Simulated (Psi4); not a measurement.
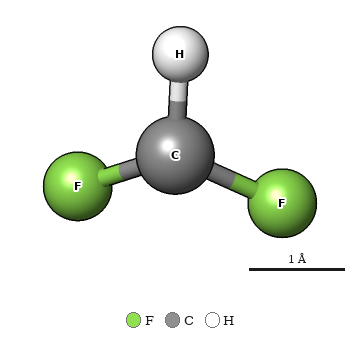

*The input geometry (ball-and-stick view, seen at a tilt).*

Bond lengths as drawn: C–F 1.32 Å and C–H 1.09 Å.

# CHF2: excited-state calculation

The run: excited-state calculation of CHF2, multiplicity 2, SMILES F[CH]F. Method and program: TDA (wB97)/6-311++G**, UKS (Psi4 1.11).

The geometry comes from this level: PBE0-D4/def2-TZVP.

Output:
```
=> Loading Basis Set <=

    Name: 6-311++G**
    Role: ORBITAL
    Keyword: BASIS

         ---------------------------------------------------------
                                   SCF
                              UKS Reference
                        1 Threads,   1525 MiB Core
         ---------------------------------------------------------

  ==> Geometry <==

    Molecular point group: c1
    Full point group: C1

    Geometry (in Angstrom), charge = 0, multiplicity = 2:

       Center              X                  Y                   Z               Mass
    ------------   -----------------  -----------------  -----------------  -----------------
         F           -0.014771020318     0.445361153384    -1.016271036807    18.998403162730
         C           -0.014771020318     0.445361153384     0.304358963193    12.000000000000
         F           -0.014771020318    -0.785056277682     0.784120235888    18.998403162730
         H            0.732769894055     1.100717929962     0.752300178928     1.007825032230

  Running in c1 symmetry.

  Rotational constants: A =      2.26479  B =      0.36994  C =      0.32283 [cm^-1]
  Rotational constants: A =  67896.55907  B =  11090.50825  C =   9678.15154 [MHz]
  Nuclear repulsion =   70.538282798138980

  Charge       = 0
  Multiplicity = 2
  Electrons    = 25
  Nalpha       = 13
  Nbeta        = 12

  ==> Algorithm <==

  SCF Algorithm Type is DF.
  DIIS enabled.
  MOM enabled.
  Fractional occupation disabled.
  Guess Type is SAD.
  Energy threshold   = 1.00e-06
  Density threshold  = 1.00e-06
  Integral threshold = 1.00e-12

  ==> Primary Basis <==

  Basis Set: 6-311++G**
    Blend: 6-311++G**
    Number of shells: 35
    Number of basis functions: 73
    Number of Cartesian functions: 76
    Spherical Harmonics?: true
    Max angular momentum: 2

  ==> DFT Potential <==

   => LibXC <=

    Version 7.1.2

   => Composite Functional: WB97 <=

    wB97 GGA Exchange-Correlation Functional

    Deriv               =              1
    GGA                 =           TRUE
    Meta                =          FALSE

    Exchange Hybrid     =          FALSE
    MP2 Hybrid          =          FALSE

   => Exchange-Correlation Functionals <=

    1.0000   wB97 range-separated functional

   => Exact (HF) Exchange <=

    1.0000            HF,LR [omega = 0.2500]

   => LibXC Density Thresholds  <==

    XC_HYB_GGA_XC_WB97:  1.00E-14

   => Molecular Quadrature <=

    Radial Scheme          =       TREUTLER
    Pruning Scheme         =           NONE
    Nuclear Scheme         =       TREUTLER

    Blocking Scheme        =         OCTREE
    BS radius alpha        =              1
    Pruning alpha          =              1
    Radial Points          =             75
    Spherical Points       =            302
    Total Points           =          88659
    Total Blocks           =            715
    Max Points             =            256
    Max Functions          =             73
    Weights Tolerance      =       1.00E-15

   => Loading Basis Set <=

    Name: DEF2-UNIVERSAL-JKFIT
    Role: JKFIT
    Keyword: DF_BASIS_SCF

  ==> Integral Setup <==

  DFHelper Memory: AOs need 0.031 GiB; user supplied 0.955 GiB.
  SCF_SUBTYPE=INCORE selected. In-core MEM_DF algorithm will be used.
  Using in-core AOs.

  ==> MemDFJK: Density-Fitted J/K Matrices <==

    J tasked:                   Yes
    K tasked:                    No
    wK tasked:                  Yes
    Omega:                2.500E-01
    Memory [MiB]:               977
    Algorithm:                 Core
    Schwarz Cutoff:           1E-12
    Mask sparsity (%):       0.8257
    Fitting Condition:        1E-10

   => Auxiliary Basis Set <=

  Basis Set: DEF2-UNIVERSAL-JKFIT
    Blend: DEF2-UNIVERSAL-JKFIT
    Number of shells: 81
    Number of basis functions: 247
    Number of Cartesian functions: 295
    Spherical Harmonics?: true
    Max angular momentum: 4

  Cached 100.0% of DFT collocation blocks in 0.163 [GiB].

  Minimum eigenvalue in the overlap matrix is 2.5202651290E-03.
  Reciprocal condition number of the overlap matrix is 3.7157076607E-04.
    Using symmetric orthogonalization.

  ==> Pre-Iterations <==

  SCF Guess: Superposition of Atomic Densities via on-the-fly atomic UHF (no occupation information).

   -------------------------
    Irrep   Nso     Nmo
   -------------------------
     A         73      73
   -------------------------
    Total      73      73
   -------------------------

  ==> Iterations <==

                           Total Energy        Delta E     RMS |[F,P]|

   @DF-UKS iter SAD:  -237.93736745965901   -2.37937e+02   0.00000e+00
   @DF-UKS iter   1:  -238.33748555081530   -4.00118e-01   4.54189e-03 DIIS/ADIIS
   @DF-UKS iter   2:  -238.34531699697254   -7.83145e-03   4.52642e-03 DIIS/ADIIS
   @DF-UKS iter   3:  -238.37227924243436   -2.69622e-02   6.71997e-04 DIIS/ADIIS
   @DF-UKS iter   4:  -238.37319737441737   -9.18132e-04   1.41585e-04 DIIS/ADIIS
   @DF-UKS iter   5:  -238.37329825800896   -1.00884e-04   5.32284e-05 DIIS/MOM
   @DF-UKS iter   6:  -238.37331311239927   -1.48544e-05   1.57285e-05 DIIS/MOM
   @DF-UKS iter   7:  -238.37331587422821   -2.76183e-06   2.65475e-06 DIIS/MOM
   @DF-UKS iter   8:  -238.37331594034845   -6.61202e-08   6.60529e-07 DIIS/MOM
  Energy and wave function converged.

  ==> Post-Iterations <==

   Electrons on quadrature grid:
      Nalpha   =   13.0000109469 ; deviation = 1.095e-05
      Nbeta    =   12.0000088101 ; deviation = 8.810e-06
      Ntotal   =   25.0000197570 ; deviation = 1.976e-05

   @Spin Contamination Metric:   2.490080698E-03
   @S^2 Expected:                7.500000000E-01
   @S^2 Observed:                7.524900807E-01
   @S   Expected:                5.000000000E-01
   @S   Observed:                5.000000000E-01

    Orbital Energies [Eh]
    ---------------------

    Alpha Occupied:

       1A    -24.471858     2A    -24.471852     3A    -10.216111
       4A     -1.343087     5A     -1.284291     6A     -0.779407
       7A     -0.650430     8A     -0.647627     9A     -0.601197
      10A     -0.524276    11A     -0.499191    12A     -0.495740
      13A     -0.303797

    Alpha Virtual:

      14A      0.048397    15A      0.098317    16A      0.099185
      17A      0.108979    18A      0.167220    19A      0.224878
      20A      0.258136    21A      0.268621    22A      0.300815
      23A      0.328688    24A      0.331262    25A      0.344883
      26A      0.378312    27A      0.406953    28A      0.432293
      29A      0.481478    30A      0.551589    31A      0.608272
      32A      0.686159    33A      0.692687    34A      0.867138
      35A      1.156935    36A      1.193658    37A      1.305108
      38A      1.329546    39A      1.398867    40A      1.411925
      41A      1.451418    42A      1.476835    43A      1.536550
      44A      1.656338    45A      1.780783    46A      1.813967
      47A      1.900859    48A      1.910655    49A      2.045943
      50A      2.415936    51A      2.630067    52A      2.737886
      53A      3.047803    54A      3.336496    55A      3.756312
      56A      3.767165    57A      3.780285    58A      3.810956
      59A      3.849114    60A      4.022473    61A      4.045679
      62A      4.217373    63A      4.616182    64A      4.895893
      65A      6.260909    66A      6.262388    67A      6.309301
      68A      6.343412    69A      6.476342    70A      6.768896
      71A     23.523224    72A     66.374948    73A     66.385331

    Beta Occupied:

       1A    -24.469812     2A    -24.469806     3A    -10.212545
       4A     -1.334007     5A     -1.276995     6A     -0.757373
       7A     -0.638445     8A     -0.638184     9A     -0.573136
      10A     -0.507854    11A     -0.495134    12A     -0.487071

    Beta Virtual:

      13A     -0.000768    14A      0.056373    15A      0.103961
      16A      0.106243    17A      0.136332    18A      0.182999
      19A      0.236233    20A      0.276773    21A      0.291108
      22A      0.303916    23A      0.331695    24A      0.334766
      25A      0.348949    26A      0.386023    27A      0.410066
      28A      0.437841    29A      0.483671    30A      0.560909
      31A      0.627815    32A      0.692840    33A      0.699646
      34A      0.875281    35A      1.173898    36A      1.225540
      37A      1.307161    38A      1.337814    39A      1.409679
      40A      1.425514    41A      1.457435    42A      1.480742
      43A      1.582610    44A      1.684139    45A      1.796892
      46A      1.828349    47A      1.913673    48A      1.944817
      49A      2.061722    50A      2.429142    51A      2.643033
      52A      2.800816    53A      3.065052    54A      3.356707
      55A      3.764849    56A      3.776151    57A      3.790287
      58A      3.822106    59A      3.854743    60A      4.035599
      61A      4.057582    62A      4.222451    63A      4.625282
      64A      4.904114    65A      6.268424    66A      6.276986
      67A      6.321765    68A      6.348428    69A      6.481921
      70A      6.777266    71A     23.544086    72A     66.379933
      73A     66.390303

    Final Occupation by Irrep:
              A
    DOCC [    12 ]
    SOCC [     1 ]
    NA   [    13 ]
    NB   [    12 ]

  @DF-UKS Final Energy:  -238.37331594034845

   => Energetics <=

    Nuclear Repulsion Energy =             70.5382827981389795
    One-Electron Energy =                -469.7816355157402768
    Two-Electron Energy =                 184.1553667675370889
    DFT Exchange-Correlation Energy =     -23.2853299902842501
    Empirical Dispersion Energy =           0.0000000000000000
    VV10 Nonlocal Energy =                  0.0000000000000000
    Total Energy =                       -238.3733159403484478

  UHF NO Occupations:
  HONO-2 :   11  A 1.9998139
  HONO-1 :   12  A 1.9992974
  HONO-0 :   13  A 1.0000000
  LUNO+0 :   14  A 0.0007026
  LUNO+1 :   15  A 0.0001861
  LUNO+2 :   16  A 0.0001475
  LUNO+3 :   17  A 0.0001420

Computation Completed

Properties will be evaluated at   0.000000,   0.000000,   0.000000 [a0]

Properties computed using the SCF density matrix

 Multipole Moments:

 ------------------------------------------------------------------------------------
     Multipole            Electronic (a.u.)      Nuclear  (a.u.)        Total (a.u.)
 ------------------------------------------------------------------------------------

 L = 1.  Multiply by 2.5417464519 to convert [e a0] to [Debye]
 Dipole X            :         -0.4029665            0.7148180            0.3118515
 Dipole Y            :         -0.9803340            1.3523423            0.3720083
 Dipole Z            :         -0.6700635            0.9242589            0.2541954
 Magnitude           :                                                    0.5479570

 ------------------------------------------------------------------------------------

	total time  =          3 seconds =       0.05 minutes

******************************************************************************************
**********                               WARNING                                **********
**********       The names of excited state variables changed between 1.5       **********
**********     and 1.6. For a quick solution, remove the symmetry specifier     **********
**********   from the variable name. For full details, see 'Notes on Psivars'   **********
**********                        in the documentation.                         **********
******************************************************************************************

         ---------------------------------------------------------
                         TDSCF excitation energies
         ---------------------------------------------------------

  ==> Options <==

     Residual threshold  : 1.0000e-04
     Initial guess       : denominators
     Reference           : UHF
     Solver type         : TDA (Davidson)

  ==> Requested Excitations <==

      6 singlet states with A symmetry

  ==> Seeking the lowest 6 singlet states with A symmetry

                         Generalized Davidson Solver

  ==> Options <==

    Max number of iterations        = 60
    Eigenvector tolerance           = 1.0000e-04
    Max number of expansion vectors = 1200

  => Iterations <=
                           Max[D[value]]     Max[|R|]   # vectors
  DavidsonSolver iter   1:   2.74816e-01  5.86296e-02     24
  DavidsonSolver iter   2:   4.02108e-03  1.98929e-02     30
  DavidsonSolver iter   3:   3.56753e-04  4.74895e-03     36
  DavidsonSolver iter   4:   1.40645e-05  1.37945e-03     42
  DavidsonSolver iter   5:   1.24540e-06  3.72812e-04     48
  DavidsonSolver iter   6:   9.26520e-08  1.02968e-04     53
  DavidsonSolver iter   7:   5.41172e-09  5.72622e-05     54      Converged

******************************************************************************************
**********                               WARNING                                **********
**********  Length-gauge rotatory strengths are **NOT** gauge-origin invariant  **********
******************************************************************************************

                                    Excitation Energy         Total Energy        Oscillator Strength             Rotatory Strength
     #   Sym: GS->ES (Trans)        au              eV              au          au (length)    au (velocity)    au (length)    au (velocity)
    ---- -------------------- --------------- --------------- --------------- --------------- --------------- --------------- ---------------
     1        A->A (1 A)       0.19798         5.38741        -238.17533       0.0156          0.0129         -0.0000         -0.0000
     2        A->A (1 A)       0.22849         6.21744        -238.14483       0.0082          0.0044         -0.0000         -0.0000
     3        A->A (1 A)       0.22964         6.24890        -238.14367       0.0023          0.0042          0.0000          0.0000
     4        A->A (1 A)       0.24642         6.70532        -238.12690       0.0292          0.0356          0.0000          0.0000
     5        A->A (1 A)       0.26413         7.18725        -238.10919       0.0076          0.0023         -0.0000          0.0000
     6        A->A (1 A)       0.27215         7.40545        -238.10117       0.0002          0.0001         -0.0000         -0.0000

Contributing excitations
Only contributions with abs(coeff) > 1.00e-01 will be printed:

Excited State    1 (1 A):   0.19798 au   230.14 nm f = 0.0156
Alpha orbitals:
  Sums of squares: Xssq =  9.983925e-01
     13a (a) ->  14a (a)   -0.957524 (91.685%)
     13a (a) ->  18a (a)   -0.223899 ( 5.013%)
     13a (a) ->  19a (a)    0.128132 ( 1.642%)
Beta orbitals:
  Sums of squares: Xssq =  1.607515e-03

Excited State    2 (1 A):   0.22849 au   199.41 nm f = 0.0082
Alpha orbitals:
  Sums of squares: Xssq =  9.960458e-01
     13a (a) ->  16a (a)    0.969859 (94.063%)
     13a (a) ->  20a (a)    0.222863 ( 4.967%)
Beta orbitals:
  Sums of squares: Xssq =  3.954204e-03

Excited State    3 (1 A):   0.22964 au   198.41 nm f = 0.0023
Alpha orbitals:
  Sums of squares: Xssq =  9.961820e-01
     13a (a) ->  15a (a)   -0.965419 (93.203%)
     13a (a) ->  17a (a)   -0.122203 ( 1.493%)
     13a (a) ->  19a (a)   -0.140994 ( 1.988%)
     13a (a) ->  21a (a)   -0.123451 ( 1.524%)
Beta orbitals:
  Sums of squares: Xssq =  3.817987e-03

Excited State    4 (1 A):   0.24642 au   184.90 nm f = 0.0292
Alpha orbitals:
  Sums of squares: Xssq =  9.810860e-01
     13a (a) ->  15a (a)   -0.125091 ( 1.565%)
     13a (a) ->  17a (a)    0.975539 (95.168%)
Beta orbitals:
  Sums of squares: Xssq =  1.891400e-02
     12a (b) ->  13a (b)    0.102216 ( 1.045%)

Excited State    5 (1 A):   0.26413 au   172.51 nm f = 0.0076
Alpha orbitals:
  Sums of squares: Xssq =  1.826238e-02
Beta orbitals:
  Sums of squares: Xssq =  9.817376e-01
     12a (b) ->  13a (b)   -0.984994 (97.021%)

Excited State    6 (1 A):   0.27215 au   167.42 nm f = 0.0002
Alpha orbitals:
  Sums of squares: Xssq =  1.427150e-03
Beta orbitals:
  Sums of squares: Xssq =  9.985729e-01
     10a (b) ->  13a (b)   -0.183361 ( 3.362%)
     11a (b) ->  13a (b)    0.977811 (95.611%)

******************************************************************************************
**********                               WARNING                                **********
**********       The names of excited state variables changed between 1.5       **********
**********     and 1.6. For a quick solution, remove the symmetry specifier     **********
**********   from the variable name. For full details, see 'Notes on Psivars'   **********
**********                        in the documentation.                         **********
******************************************************************************************
```

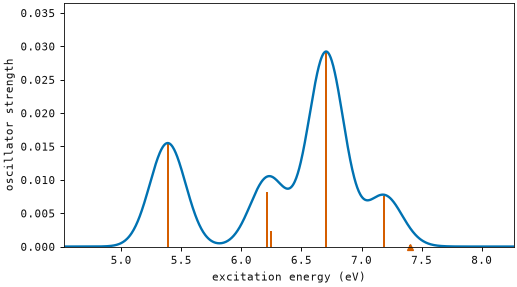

*Computed excitations as sticks (degenerate states added up, dark ones marked on the axis), with a Gaussian envelope of 0.35 eV full width at half maximum, scaled to the tallest.*

Of the 6 states the lowest lies at 5.39 eV (f = 0.016); the strongest line is at 6.71 eV, or 185 nm (f = 0.029).

The run was set up as follows.

Input file (run.py):
```python
import psi4

psi4.set_memory(1600000000)
psi4.set_num_threads(1)
psi4.core.set_output_file('psi4.out', False)

m = psi4.geometry("""
0 2
F
C 1 1.32063
F 2 1.320643 1 111.30168
H 2 1.090395 1 114.2555 3 131.24051
""")

psi4.set_options({
    'basis': '6-311++G**',
    'reference': 'uks',
    'scf_type': 'df',
    'save_jk': True,
    'df_basis_scf': 'def2-universal-jkfit',
    'dft_omega': 0.25,
    'maxiter': 100,
    'mom_start': 5,
})

from psi4.driver.procrouting.response.scf_response import tdscf_excitations
result, w = psi4.energy('wb97', return_wfn=True)
states = tdscf_excitations(w, states=6, tda=True)
for k, s in enumerate(states, 1):
    print(f"root {k}: {s['EXCITATION ENERGY'] * 27.211386:.4f} eV  f = {s['OSCILLATOR STRENGTH (LEN)']:.4f}  {s['SYMMETRY']}")
print('E =', round(result, 9))
for k, v in sorted(psi4.core.scalar_variables().items()):
    print(f'{k:45s} {v:18.10f}')
```

Run as:
```bash
python run.py
```

Results in brief:

- outcome: converged
- total energy: −238.373316 hartree
- basis functions: 73
- ⟨S²⟩: 0.752
- dipole moment: 1.39 D
- lowest excitation: 5.39 eV
- hardware: 1 thread of AMD EPYC (Zen 5), 176 GiB of memory available, shared host
- wall time: 18 s
- peak memory: 0.4 GiB

Remarks:

Settings noted for this run: mom_start set to 5; maxiter set to 100 (from 80); damping_percentage set to null (from 60). Also noted for this run: occupations held by overlap or a lasting level shift; may not be the lowest state.
